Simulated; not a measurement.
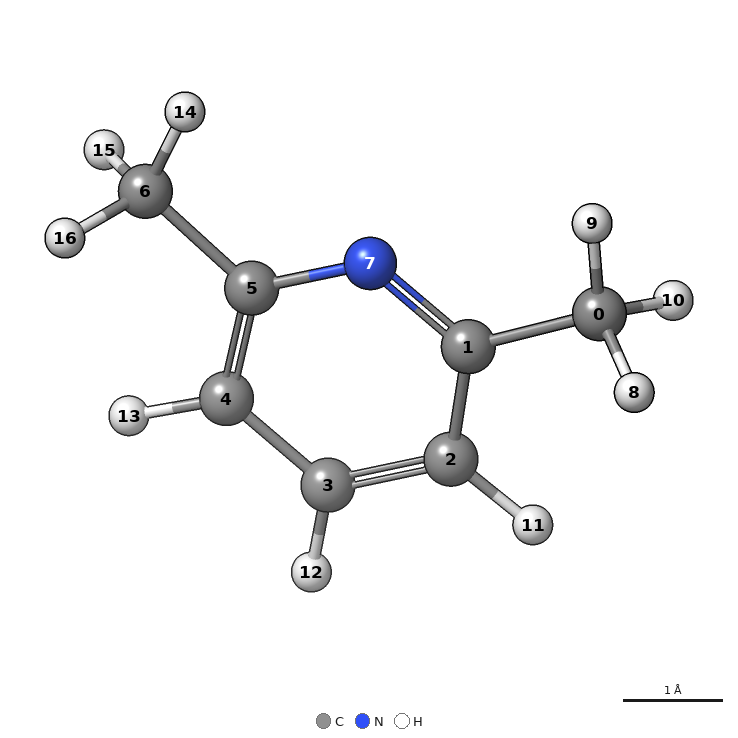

The picture shows the input geometry. Atoms are numbered from 0, in the order of the input.

The calculation was set up as follows.

```yaml
crystal:
  periodic: [false, false, false]
  atoms:
    - {symbol: C, position_ang: [1.859116, 0.578573, -1.745061]}
    - {symbol: C, position_ang: [0.919323, 0.022826, -0.720459]}
    - {symbol: C, position_ang: [1.110385, -1.248168, -0.187169]}
    - {symbol: C, position_ang: [0.213163, -1.716717, 0.755053]}
    - {symbol: C, position_ang: [-0.842486, -0.908721, 1.135930]}
    - {symbol: C, position_ang: [-0.965382, 0.350525, 0.556675]}
    - {symbol: C, position_ang: [-2.088176, 1.266575, 0.933588]}
    - {symbol: N, position_ang: [-0.098935, 0.798701, -0.350944]}
    - {symbol: H, position_ang: [2.882435, 0.614069, -1.361820]}
    - {symbol: H, position_ang: [1.549936, 1.585874, -2.019097]}
    - {symbol: H, position_ang: [1.871292, -0.043396, -2.644334]}
    - {symbol: H, position_ang: [1.949550, -1.854048, -0.509312]}
    - {symbol: H, position_ang: [0.335564, -2.703182, 1.188798]}
    - {symbol: H, position_ang: [-1.564887, -1.243211, 1.871674]}
    - {symbol: H, position_ang: [-2.013377, 2.192377, 0.365577]}
    - {symbol: H, position_ang: [-3.057791, 0.804061, 0.730301]}
    - {symbol: H, position_ang: [-2.059721, 1.503863, 2.000588]}
basis:
  gaussian: {orbitals: "6-31G*"}
hamiltonian: {xc: {name: BLYP}, dispersion: d3bj}
md: {timestep: 1 fs, n_steps: 50, ensemble: nvt_nose_hoover, temperature: 700, initial_velocities: maxwell_boltzmann, seed: 59}
```

Command:

```sh
dft run in.yaml --threads 2 --pin off --events-out ev --progress --plain --max-ram 32768MiB --backend cpu
```

Output (its end):

```
mean field -8890.91193237 eV, -326.7349870382 hartree, gradient 2.4e-5 eV, S^2 0.000000; 1 other end points of the search recorded, 0 dependent functions left out
the calculation of the forces begins
reference -8890.91226949 eV, -326.7349994271 hartree; 29, 29 occupied and 109, 109 virtual orbitals, 1721 factors
md step    50: t =    50.00 fs  T =   364.4 K  F+E_penalty+E_count = -8891.82359095 eV  E_kin = 0.706471 eV  conserved = -8891.19638116 eV  (54 SCF iters, 3 dispersion substeps)
Total energy: -8891.82392807 eV, -326.7685022619 hartree
Atom 0 at     1.753290     0.523503    -1.849184 Å, force     0.818679     0.326476    -1.271888 eV/Å
Atom 1 at     1.034411     0.065134    -0.648856 Å, force    -1.734483     0.505271     0.668651 eV/Å
Atom 2 at     1.219956    -1.182424    -0.051198 Å, force    -0.594254     0.198173    -0.224055 eV/Å
Atom 3 at     0.200358    -1.690733     0.781126 Å, force     0.280442     0.093110    -0.517807 eV/Å
Atom 4 at    -0.991875    -0.994774     1.030377 Å, force     1.790637    -0.502498     0.116139 eV/Å
Atom 5 at    -0.956555     0.332625     0.534505 Å, force    -0.915396     0.758018     0.254009 eV/Å
Atom 6 at    -2.110294     1.226843     0.910899 Å, force    -0.030172     0.642469    -0.454547 eV/Å
Atom 7 at    -0.008638     0.877561    -0.276036 Å, force    -0.208352    -1.012683     0.352330 eV/Å
Atom 8 at     2.285697    -0.370992    -2.321550 Å, force    -0.727303     1.210363    -0.114549 eV/Å
Atom 9 at     2.500481     1.292297    -1.653410 Å, force     0.788434     0.097847     0.510105 eV/Å
Atom 10 at     1.063643     1.167067    -2.486285 Å, force     0.348167    -1.381407     0.080877 eV/Å
Atom 11 at     2.058001    -1.743869    -0.428521 Å, force     0.427094    -0.702602     0.294594 eV/Å
Atom 12 at     0.286723    -2.673212     1.180973 Å, force     0.300784    -1.074779     0.375010 eV/Å
Atom 13 at    -1.699987    -1.552139     1.698912 Å, force    -0.018230     1.195931    -0.682412 eV/Å
Atom 14 at    -2.542939     1.728924     0.030755 Å, force    -0.089986    -0.301533    -0.360772 eV/Å
Atom 15 at    -2.879040     0.544916     1.332344 Å, force     0.008310     0.967560     0.536165 eV/Å
Atom 16 at    -1.759259     2.138778     1.477150 Å, force    -0.444370    -1.019717     0.438150 eV/Å
Dipole moment:     0.035469    -0.265840     0.045589 e Å
```

Self-consistency was reached.

Time and hardware: the run behind this (17 atoms in its input) took 2.2 min of wall time on 2 threads of AMD EPYC 7R13. The host was shared, and the program was a development build.
